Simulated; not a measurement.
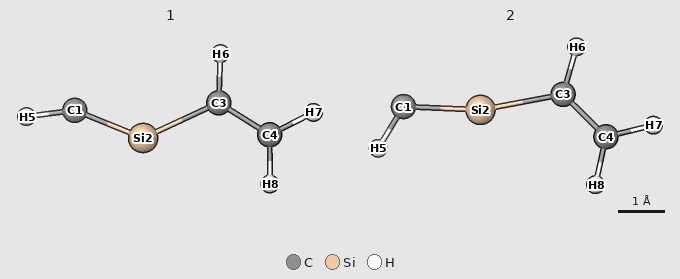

Two geometries of C3H4Si, drawn at one scale. One is the start of a relaxation, the other its converged end. The picture is a ball-and-stick view, seen face on.

These are results of an electronic-structure code, RKS PBE0-D4/def2-TZVP, not measurements. Set-up: force threshold 0.005 eV/Å; at most 200 steps.

Which one is relaxed?

Answer. Structure 1 is the relaxed one. The atom that moves furthest after the best rigid fit is H5 (0.74 Å). By element the largest moves are H 0.74 Å, Si 0.62 Å, C 0.27 Å. Some distances before and after: C1–Si2 1.702 → 1.633 Å, Si2–C3 1.859 → 1.844 Å, C1–H5 1.086 → 1.078 Å, C4–H7 1.079 → 1.086 Å. Bond angles that change, for instance: C1–Si2–C3 166.8° → 133.3°, Si2–C1–H5 119.0° → 150.8°. After 11 accepted moves (13 points after the start) the energy has fallen by 52.8 kJ/mol. The largest force component goes from 2.2 to 0.00099 eV/Å. The line search rejected the trial steps at points 5, 12 of the run, counted from 0.

Time and hardware: the PBE0-D4/def2-TZVP relaxation behind this (8 atoms in its input) needed 45 s of wall time on 2 threads of Arm Neoverse V1. The command was `dft run in.yaml --threads 2 --pin off --events-out ev --progress --plain --max-ram 4352MiB`. The host was shared, so the time is rough. The program was a development build.
